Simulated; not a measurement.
# Relaxation around Nb on the Al site in AlN

Nb on the Al site in AlN, a crystal with space group F4̄3m: charge state +2, in a supercell of 54 atoms. The atoms were relaxed with r²SCAN.

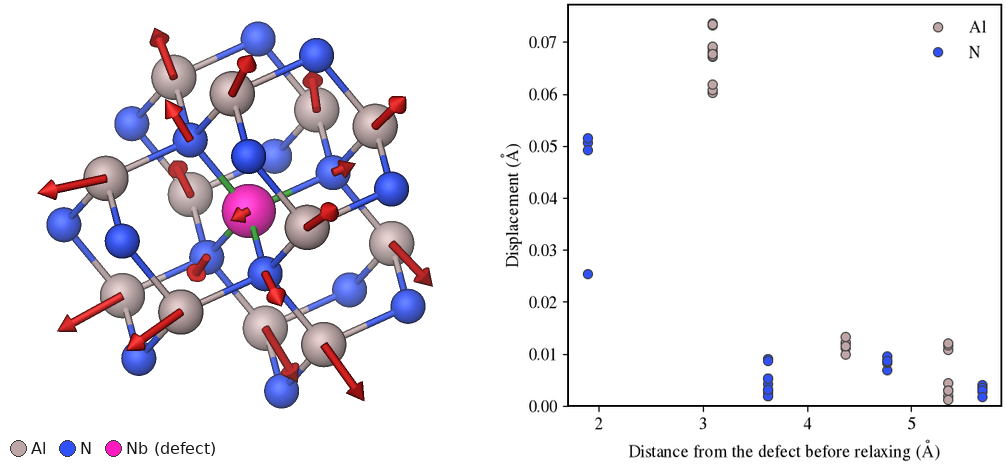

Left: the surroundings of the defect before relaxing, with arrows 20 times as long as the displacements. Right: how far each other atom moves.

The nearest neighbours of the Nb atom are four N. Their distance from it grows from 1.89 to 1.94 Å on average. The largest displacement of another atom is 0.07 Å; beyond 4.6 Å, half the shortest distance between a defect and its periodic image, no atom moves by more than 0.02 Å.

Cost of the run (relaxation of atoms, r2SCAN, NbAl26N27, 54 atoms, charge +2, k-mesh 1×1×1, cutoff 500 eV): 63 s of wall time on 4 threads of Arm Neoverse V1, shared host.
